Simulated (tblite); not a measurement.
Geometry relaxation of C$_{6}$H$_{9}$FSSi

C$_{6}$H$_{9}$FSSi, computed with GFN2-xTB geometry optimisation, gas phase (tblite 0.8.0).

It belongs to a series of runs on one base structure; here: constitutional isomer.

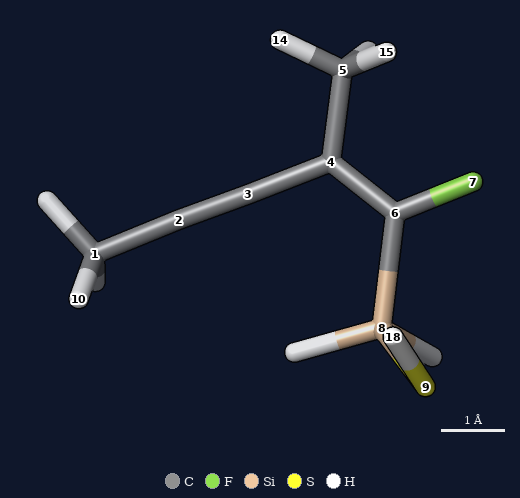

Figure 1. The input geometry (stick view, seen at a tilt; atoms are numbered from 1 in the order of the input). Bond lengths as drawn: C–C 1.21 to 1.48 Å, C–F 1.36 Å, C–H 1.10 to 1.14 Å, C–Si 1.84 Å, H–S 1.42 Å, H–Si 1.45 to 1.46 Å and S–Si 2.16 Å.

**Input**
```
{"job": {"kind": "relax", "xc": "GFN2-xTB", "basis": "xTB"}, "charge": 0, "multiplicity": 1}
C     -2.570300    -2.048900     0.314900
C     -1.653000    -0.904300     0.114200
C     -0.866200     0.001000    -0.028700
C      0.040700     1.100000    -0.244400
C     -0.491500     2.478900    -0.215900
C      1.331800     0.900500    -0.436000
F      2.179900     1.948500    -0.626700
Si     2.020400    -0.809600    -0.447800
S      3.643800    -0.965000     0.970600
H     -2.159700    -2.636100     1.156000
H     -3.618300    -1.670800     0.542900
H     -2.685200    -2.618500    -0.630600
H     -0.645600     2.741800    -1.286200
H     -1.473300     2.472200     0.304000
H      0.199600     3.194600     0.274900
H      2.520500    -1.050800    -1.799300
H      1.027000    -1.814600    -0.124700
H      3.190500    -0.312600     2.151100
```

The first line tells a small driver script what to run in tblite; the rest is the geometry in Å.

Machine: 1 CPU thread, shared host.

Launch command:
```bash
OMP_NUM_THREADS=1 python <driver script> task.json out
```

**Log**
```
step      E/eV     max force
  0    -736.62648    1.601
  1    -736.77594    1.492
  2    -736.81875    3.417
  3    -736.90538    1.297
  4    -736.93802    0.559
  5    -736.97349    0.402
  6    -737.01396    0.483
  7    -737.02657    0.363
  8    -737.04885    0.234
  9    -737.05981    0.217
 10    -737.06811    0.190
 11    -737.07335    0.165
 12    -737.07799    0.144
 13    -737.08119    0.143
 14    -737.08328    0.110
 15    -737.08452    0.074
 16    -737.08545    0.066
 17    -737.08631    0.084
 18    -737.08707    0.071
 19    -737.08767    0.046
 20    -737.08814    0.060
 21    -737.08861    0.071
 22    -737.08918    0.071
 23    -737.08986    0.067
 24    -737.09059    0.075
 25    -737.09127    0.072
 26    -737.09195    0.056
 27    -737.09262    0.058
 28    -737.09319    0.050
 29    -737.09362    0.050
 30    -737.09399    0.041
 31    -737.09443    0.055
 32    -737.09512    0.088
 33    -737.09618    0.114
 34    -737.09757    0.106
 35    -737.09894    0.090
 36    -737.09999    0.071
 37    -737.10089    0.075
 38    -737.10185    0.096
 39    -737.10282    0.080
 40    -737.10360    0.069
 41    -737.10416    0.057
 42    -737.10460    0.051
 43    -737.10504    0.054
 44    -737.10546    0.048
 45    -737.10580    0.050
 46    -737.10609    0.053
 47    -737.10645    0.054
 48    -737.10697    0.054
 49    -737.10764    0.076
 50    -737.10833    0.083
 51    -737.10898    0.070
 52    -737.10965    0.055
 53    -737.11038    0.058
 54    -737.11094    0.045
 55    -737.11120    0.033
 56    -737.11132    0.037
 57    -737.11143    0.037
 58    -737.11158    0.039
 59    -737.11192    0.041
 60    -737.11210    0.039
 61    -737.11226    0.031
 62    -737.11242    0.031
 63    -737.11261    0.031
 64    -737.11278    0.034
 65    -737.11292    0.037
 66    -737.11306    0.032
 67    -737.11319    0.025
 68    -737.11332    0.030
 69    -737.11345    0.032
 70    -737.11361    0.037
 71    -737.11380    0.037
 72    -737.11402    0.041
 73    -737.11428    0.059
 74    -737.11467    0.081
 75    -737.11533    0.094
 76    -737.11578    0.126
 77    -737.11741    0.082
 78    -737.11922    0.073
 79    -737.12040    0.090
 80    -737.12127    0.091
 81    -737.12242    0.106
 82    -737.12380    0.112
 83    -737.12431    0.096
 84    -737.12498    0.053
 85    -737.12547    0.100
 86    -737.12621    0.054
 87    -737.12715    0.059
 88    -737.12751    0.050
 89    -737.12792    0.059
 90    -737.12837    0.054
 91    -737.12877    0.092
 92    -737.12939    0.072
 93    -737.13034    0.069
 94    -737.13134    0.066
 95    -737.13244    0.095
 96    -737.13350    0.051
 97    -737.09956    0.735
 98    -737.13413    0.075
 99    -737.13444    0.035
100    -737.13522    0.059
101    -737.13567    0.133
102    -737.13625    0.061
103    -737.13673    0.059
104    -737.13747    0.071
105    -737.13810    0.087
106    -737.13902    0.104
107    -737.13712    0.392
108    -737.14047    0.263
109    -737.14123    0.269
110    -737.14302    0.103
111    -737.14385    0.170
112    -737.14514    0.216
113    -737.14671    0.133
114    -737.14871    0.120
115    -737.15027    0.229
116    -737.15164    0.146
117    -737.15279    0.058
118    -737.15330    0.080
119    -737.15379    0.052
120    -737.15414    0.067
121    -737.15452    0.063
122    -737.15501    0.049
123    -737.15556    0.048
124    -737.15605    0.051
125    -737.15642    0.050
126    -737.15671    0.046
127    -737.15703    0.060
128    -737.15744    0.050
129    -737.15787    0.053
130    -737.15820    0.039
131    -737.15846    0.040
132    -737.15881    0.048
133    -737.15937    0.058
134    -737.16015    0.079
135    -737.16110    0.082
136    -737.16207    0.059
137    -737.16280    0.045
138    -737.16327    0.053
139    -737.16339    0.093
140    -737.16386    0.043
141    -737.16414    0.035
142    -737.16457    0.032
143    -737.16480    0.033
144    -737.16510    0.034
145    -737.16532    0.030
146    -737.16548    0.021
147    -737.16556    0.030
148    -737.16563    0.018
149    -737.16571    0.018
150    -737.16583    0.022
151    -737.16594    0.029
152    -737.16606    0.034
153    -737.16619    0.027
154    -737.16630    0.023
155    -737.16641    0.020
156    -737.16655    0.023
157    -737.16670    0.028
158    -737.16685    0.023
159    -737.16697    0.034
160    -737.16708    0.023
161    -737.16717    0.018
162    -737.16725    0.013
163    -737.16732    0.020
164    -737.16739    0.023
165    -737.16746    0.020
166    -737.16753    0.021
167    -737.16762    0.022
168    -737.16770    0.019
169    -737.16776    0.022
170    -737.16781    0.017
171    -737.16785    0.013
172    -737.16789    0.013
173    -737.16795    0.016
174    -737.16803    0.021
175    -737.16815    0.026
176    -737.16835    0.036
177    -737.16867    0.051
178    -737.16923    0.068
179    -737.17022    0.090
180    -737.17180    0.107
181    -737.17426    0.116
182    -737.17370    0.263
183    -737.17829    0.227
184    -737.18051    0.057
185    -737.18108    0.113
186    -737.18201    0.149
187    -737.18341    0.064
188    -737.18444    0.064
189    -737.18650    0.132
190    -737.18776    0.158
191    -737.18944    0.108
192    -737.19097    0.100
193    -737.19228    0.079
194    -737.19343    0.095
195    -737.19449    0.074
196    -737.19553    0.082
197    -737.19552    0.090
198    -737.19652    0.043
199    -737.19689    0.049
200    -737.19731    0.055
201    -737.19761    0.030
202    -737.19779    0.034
203    -737.19792    0.043
204    -737.19804    0.022
205    -737.19815    0.021
206    -737.19824    0.030
207    -737.19835    0.034
208    -737.19846    0.025
209    -737.19854    0.018
210    -737.19860    0.016
211    -737.19865    0.014
212    -737.19870    0.012
213    -737.19874    0.011
214    -737.19876    0.009
```

**Trajectory as extended XYZ (Å, eV, eV/Å), 6 of the 215 frames kept, from step=0 to step=214**
```
18
Properties=species:S:1:pos:R:3:forces:R:3 step=0 energy=-736.62648
C    -2.5703   -2.0489    0.3149   -0.3960   1.1230  -0.1660
C    -1.6530   -0.9043    0.1142   -0.4880  -0.3780  -0.0200
C    -0.8662    0.0010   -0.0287    0.2900   0.3540  -0.2140
C     0.0407    1.1000   -0.2444   -1.0630  -0.3560   0.6890
C    -0.4915    2.4789   -0.2159   -1.0840   0.6010  -0.1800
C     1.3318    0.9005   -0.4360    0.6620  -0.3280   0.0300
F     2.1799    1.9485   -0.6267   -0.2360  -0.0580   0.0410
Si    2.0204   -0.8096   -0.4478    0.7130  -0.6960  -0.0990
S     3.6438   -0.9650    0.9706   -0.2350   0.4960   1.0620
H    -2.1597   -2.6361    1.1560   -0.4620   0.0570  -0.5880
H    -3.6183   -1.6708    0.5429    1.2750  -0.3560   0.0440
H    -2.6852   -2.6185   -0.6306    0.4220   0.1380   0.6830
H    -0.6456    2.7418   -1.2862   -0.0190   0.3410   0.7340
H    -1.4733    2.4722    0.3040    0.5700   0.2950  -0.3560
H     0.1996    3.1946    0.2749   -0.4400  -0.4770  -0.4500
H     2.5205   -1.0508   -1.7993    0.2660  -0.0690   0.1260
H     1.0270   -1.8146   -0.1247   -0.0030  -0.0550   0.1200
H     3.1905   -0.3126    2.1511    0.2270  -0.6280  -1.4550
18
Properties=species:S:1:pos:R:3:forces:R:3 step=43 energy=-737.10504
C    -2.6939   -1.9491    0.3179    0.0050   0.0070   0.0010
C    -1.7435   -0.8812    0.1118    0.0020  -0.0050   0.0050
C    -0.9060   -0.0316   -0.0532   -0.0170   0.0010   0.0110
C     0.0010    1.0372   -0.2180    0.0160  -0.0150   0.0060
C    -0.5571    2.4305   -0.2132   -0.0080   0.0090   0.0010
C     1.3090    0.7905   -0.3807    0.0260  -0.0080  -0.0200
F     2.1338    1.8671   -0.5395    0.0170   0.0140  -0.0020
Si    2.2159   -0.8573   -0.4806    0.0330  -0.0170   0.0310
S     3.7970   -0.8749    0.9858   -0.0410  -0.0120  -0.0330
H    -2.3545   -2.5875    1.1345   -0.0190  -0.0020  -0.0190
H    -3.6743   -1.5439    0.5696    0.0290   0.0150  -0.0050
H    -2.7843   -2.5517   -0.5866    0.0160   0.0170   0.0140
H    -0.8408    2.7140   -1.2268   -0.0470  -0.0090  -0.0130
H    -1.4361    2.4948    0.4226   -0.0280  -0.0220   0.0070
H     0.1945    3.1357    0.1330    0.0140   0.0180   0.0090
H     2.9148   -0.9641   -1.7525    0.0010  -0.0160   0.0100
H     1.2985   -1.9492   -0.1862   -0.0050   0.0150  -0.0190
H     3.1173   -0.2731    1.9504    0.0060   0.0100   0.0160
18
Properties=species:S:1:pos:R:3:forces:R:3 step=86 energy=-737.12621
C    -2.6732   -1.9413    0.3008    0.0090  -0.0090   0.0000
C    -1.7104   -0.8817    0.1170    0.0200   0.0020   0.0010
C    -0.8731   -0.0323   -0.0469    0.0050  -0.0100   0.0180
C     0.0326    1.0388   -0.2171    0.0000   0.0060  -0.0180
C    -0.5548    2.4193   -0.1941    0.0040   0.0150  -0.0010
C     1.3373    0.7875   -0.3924   -0.0060  -0.0140   0.0000
F     2.1812    1.8492   -0.5572   -0.0160   0.0120   0.0060
Si    2.2163   -0.8748   -0.4924   -0.0070  -0.0490  -0.0100
S     3.5677   -1.0449    1.1784   -0.0120  -0.0140   0.0050
H    -2.3598   -2.5972    1.1132    0.0120   0.0210   0.0100
H    -3.6494   -1.5218    0.5410   -0.0140  -0.0030  -0.0060
H    -2.7534   -2.5334   -0.6110   -0.0130   0.0150  -0.0100
H    -1.2518    2.5372   -1.0252    0.0100  -0.0080   0.0520
H    -1.1038    2.5757    0.7350    0.0000  -0.0040  -0.0430
H     0.2279    3.1696   -0.2792   -0.0190  -0.0100   0.0020
H     3.0587   -0.9062   -1.6795    0.0090   0.0020  -0.0060
H     1.2513   -1.9630   -0.4152    0.0170   0.0300  -0.0040
H     3.0478   -0.0743    1.9131    0.0000   0.0190   0.0050
18
Properties=species:S:1:pos:R:3:forces:R:3 step=128 energy=-737.15744
C    -2.6458   -1.9564    0.3017    0.0020  -0.0120   0.0080
C    -1.6955   -0.8884    0.1043   -0.0290   0.0020   0.0160
C    -0.8762   -0.0197   -0.0469    0.0140  -0.0030  -0.0070
C     0.0144    1.0566   -0.2553    0.0040   0.0000  -0.0030
C    -0.5631    2.4378   -0.1685    0.0040   0.0010  -0.0030
C     1.3060    0.7977   -0.5021    0.0060  -0.0020   0.0270
F     2.1438    1.8538   -0.7343    0.0150   0.0090   0.0210
Si    2.1892   -0.8672   -0.4884    0.0280  -0.0050  -0.0410
S     2.8987   -1.2468    1.5124   -0.0150  -0.0170   0.0020
H    -2.3111   -2.5980    1.1161   -0.0070  -0.0180   0.0180
H    -3.6267   -1.5511    0.5481    0.0070   0.0210   0.0120
H    -2.7325   -2.5563   -0.6042    0.0210   0.0080  -0.0150
H    -1.5025    2.4946   -0.7142   -0.0090  -0.0110  -0.0250
H    -0.7672    2.6758    0.8760   -0.0140   0.0060   0.0010
H     0.1335    3.1725   -0.5637    0.0100  -0.0010  -0.0070
H     3.3453   -0.7892   -1.3758   -0.0180   0.0250   0.0180
H     1.2883   -1.9709   -0.7561   -0.0180  -0.0090  -0.0090
H     3.3926   -0.0385    1.7393    0.0000   0.0060  -0.0120
18
Properties=species:S:1:pos:R:3:forces:R:3 step=171 energy=-737.16785
C    -2.6298   -1.9476    0.3617    0.0040  -0.0020   0.0000
C    -1.6864   -0.8800    0.1326   -0.0010   0.0080   0.0100
C    -0.8725   -0.0135   -0.0567   -0.0030  -0.0030   0.0050
C     0.0105    1.0713   -0.2560   -0.0010   0.0010   0.0040
C    -0.5947    2.4427   -0.2240   -0.0070   0.0010   0.0060
C     1.3135    0.8245   -0.4477    0.0000   0.0040   0.0020
F     2.1563    1.8866   -0.6279   -0.0020   0.0030  -0.0110
Si    2.1892   -0.8438   -0.5036    0.0020   0.0010  -0.0070
S     2.8608   -1.3660    1.4766   -0.0050  -0.0040  -0.0040
H    -2.2793   -2.5817    1.1760   -0.0030  -0.0010   0.0000
H    -3.6043   -1.5365    0.6250    0.0070  -0.0050  -0.0030
H    -2.7322   -2.5550   -0.5378   -0.0030   0.0030   0.0000
H    -1.3793    2.5199   -0.9764    0.0100   0.0000   0.0010
H    -1.0486    2.6232    0.7505    0.0060  -0.0010  -0.0090
H     0.1609    3.2011   -0.4122   -0.0030  -0.0040  -0.0020
H     3.3650   -0.7002   -1.3546   -0.0020   0.0000   0.0020
H     1.2846   -1.9184   -0.8661    0.0060   0.0020  -0.0030
H     3.4774   -0.2202    1.7288   -0.0070  -0.0030   0.0090
18
Properties=species:S:1:pos:R:3:forces:R:3 step=214 energy=-737.19876
C    -2.3650   -1.9684    0.6171    0.0040   0.0010  -0.0020
C    -1.5192   -0.8516    0.2757   -0.0010  -0.0010   0.0010
C    -0.7796    0.0557   -0.0054   -0.0020   0.0000  -0.0010
C     0.0485    1.1571   -0.3163   -0.0010  -0.0010   0.0010
C    -0.5906    2.5126   -0.3165    0.0010   0.0020   0.0040
C     1.3439    0.9291   -0.5790   -0.0020  -0.0010  -0.0030
F     2.1437    1.9961   -0.8781    0.0040  -0.0010  -0.0040
Si    2.2301   -0.7336   -0.6570    0.0000  -0.0040  -0.0030
S     1.9155   -1.8733    1.1442    0.0050   0.0070   0.0030
H    -1.8785   -2.5717    1.3835    0.0000   0.0020  -0.0030
H    -3.3248   -1.6150    0.9933    0.0050  -0.0020   0.0010
H    -2.5339   -2.5893   -0.2628   -0.0040   0.0030   0.0010
H    -1.4538    2.5155   -0.9811    0.0020  -0.0030   0.0010
H    -0.9406    2.7577    0.6864   -0.0010  -0.0030  -0.0030
H     0.1168    3.2709   -0.6424    0.0030  -0.0050   0.0070
H     3.6567   -0.4647   -0.7893    0.0010   0.0030   0.0060
H     1.6827   -1.6010   -1.6882   -0.0070   0.0000  -0.0020
H     2.2394   -0.9198    2.0043   -0.0060   0.0040  -0.0030
```

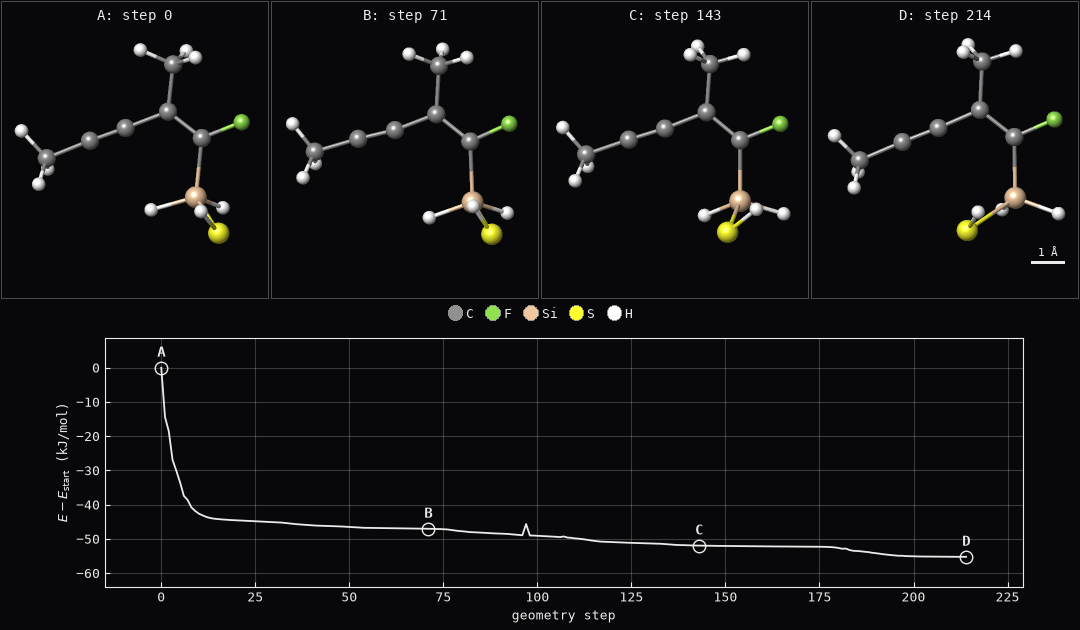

Figure 2. Frames of the relaxation (ball-and-stick view, seen at a tilt) above the curves, on which the letters mark them (steps are counted from 0).

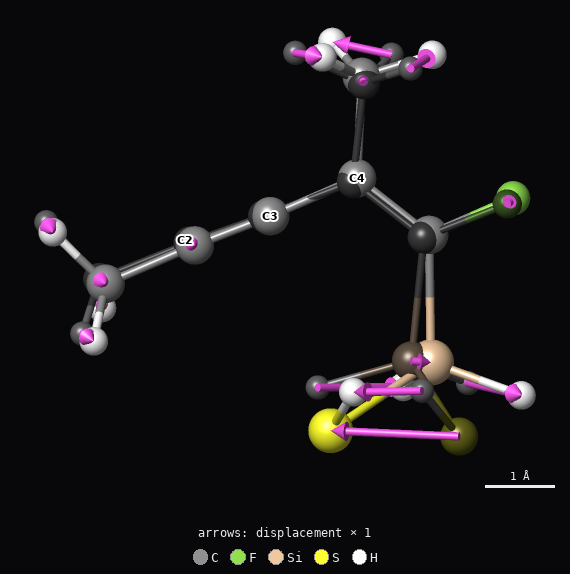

Figure 3. Start (faint) and end (solid) with the displacements as pink arrows, at true length (ball-and-stick view, seen at a tilt). The two geometries are laid on each other by the best rigid fit. After 214 geometry steps the energy has fallen by 55.2 kJ/mol. Largest force component: 1.5 eV/Å at the start, 0.007 eV/Å at the end. S9 moves most after the best rigid fit: 1.97 Å. By element the largest moves are S 1.97 Å, H 1.71 Å, C 0.34 Å, Si 0.30 Å, F 0.23 Å. Distances before and after: S9–H18 1.423 → 1.324 Å, C1–H11 1.137 → 1.090 Å, C6–Si8 1.844 → 1.886 Å, C1–C2 1.480 → 1.442 Å. Among the angles that change: Si8–S9–H18 105.8° → 97.3°, C4–C6–Si8 120.4° → 127.7°, S9–Si8–H17 108.6° → 102.8°. (Atoms are counted from 1 in the order of the input.)

**Key numbers**

```json
{"quantity": "outcome", "value": "converged"}
{"quantity": "total energy", "value": "−737.1988 eV"}
{"quantity": "wall time", "value": "3.3 s"}
{"quantity": "peak memory", "value": "0.18 GiB"}
```

Hardware: one thread of Arm Neoverse N1. The machine was shared with other jobs.
